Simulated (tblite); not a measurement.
## Frequency calculation of CH7BO3Si2

The run: frequency calculation of CH7BO3Si2, SMILES O=C[SiH2]OBO[SiH3]. Method and program: GFN2-xTB harmonic vibrations, gas phase (tblite 0.8.0).

It belongs to a series of runs on one base structure; here: CH2 replaced by C=O.

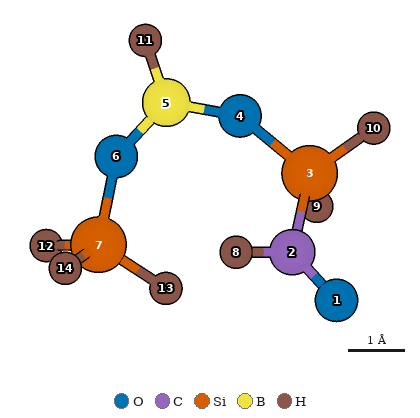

*The structure (ball-and-stick view, seen at a tilt; atoms are numbered from 1 in the order of the input).*

Bond lengths as drawn: B–H 1.18 Å, B–O 1.33 to 1.34 Å, C–H 1.12 Å, C–O 1.20 Å, C–Si 1.93 Å, H–Si 1.46 to 1.47 Å and O–Si 1.61 to 1.62 Å.

### Input
```
{"job": {"kind": "ir", "xc": "GFN2-xTB", "basis": "xTB"}, "charge": 0, "multiplicity": 1}
O     -2.432188     2.104217    -0.254722
C     -1.628001     1.356797     0.239922
Si    -1.793273    -0.559696     0.327265
O     -0.588858    -1.137323     1.232911
B      0.719639    -1.238642     1.503609
O      1.649171    -0.620909     0.785683
Si     2.022091     0.367070    -0.442966
H     -0.700913     1.789616     0.690497
H     -1.730464    -1.100050    -1.030933
H     -2.998671    -0.932940     1.060250
H      1.051666    -1.900715     2.419395
H      3.097388    -0.341547    -1.131708
H      0.882891     0.603532    -1.338787
H      2.448843     1.610120     0.197443
```

The first line tells a small driver script what to run in tblite; the rest is the geometry in Å.

Hardware: 1 CPU thread, shared host.

Run as:
```bash
OMP_NUM_THREADS=1 python <driver script> task.json out
```

### Log
```
mode    cm-1     km/mol
  1      24.3      4.39
  2      30.6      0.97
  3      62.6      2.68
  4      89.8      1.28
  5     123.8      3.40
  6     127.2      1.65
  7     166.3      7.51
  8     229.3      7.85
  9     344.7      1.48
 10     425.5     34.05
 11     491.0     30.90
 12     597.6     52.75
 13     616.9     82.02
 14     633.4     79.82
 15     665.2      7.44
 16     699.3     64.81
 17     734.4    121.94
 18     752.2    187.88
 19     755.9     61.30
 20     762.7     67.53
 21     768.6     49.29
 22     783.9    277.97
 23     796.4    293.00
 24     824.7    385.98
 25    1090.5     12.66
 26    1253.4    414.77
 27    1316.2    853.84
 28    1364.0     68.31
 29    1752.2    170.25
 30    2201.6    355.08
 31    2250.0    252.71
 32    2268.5    312.09
 33    2286.4    216.64
 34    2292.9    143.51
 35    2561.1    195.49
 36    2631.4    175.19
```

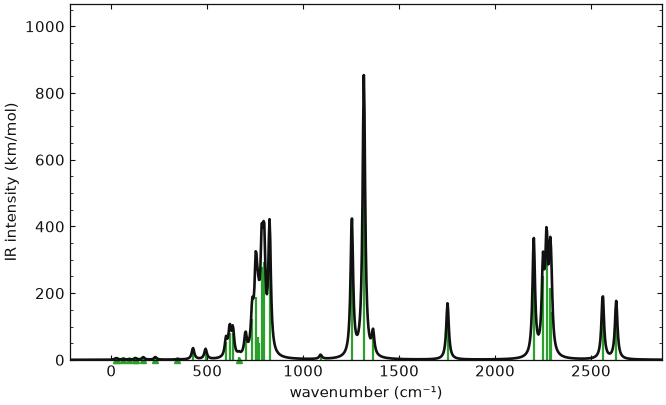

*Harmonic infrared spectrum, unscaled: sticks (degenerate modes added up, dark ones marked on the axis) with a Lorentzian envelope of 16 cm⁻¹ full width, scaled to the tallest stick.*

36 modes from 24 to 2631 cm⁻¹, none imaginary. The strongest line is at 1316 cm⁻¹ (854 km/mol).

### Results in brief

```json
{"quantity": "outcome", "value": "converged"}
{"quantity": "total energy", "value": "−619.7561 eV"}
{"quantity": "zero-point energy", "value": "49.7130 kcal/mol"}
{"quantity": "peak memory", "value": "0.17 GiB"}
```

Timing: the GFN2-xTB harmonic vibrations run behind this (14 atoms in its input) took 0.46 s of wall time on one thread of Arm Neoverse V1. The machine was shared with other jobs.
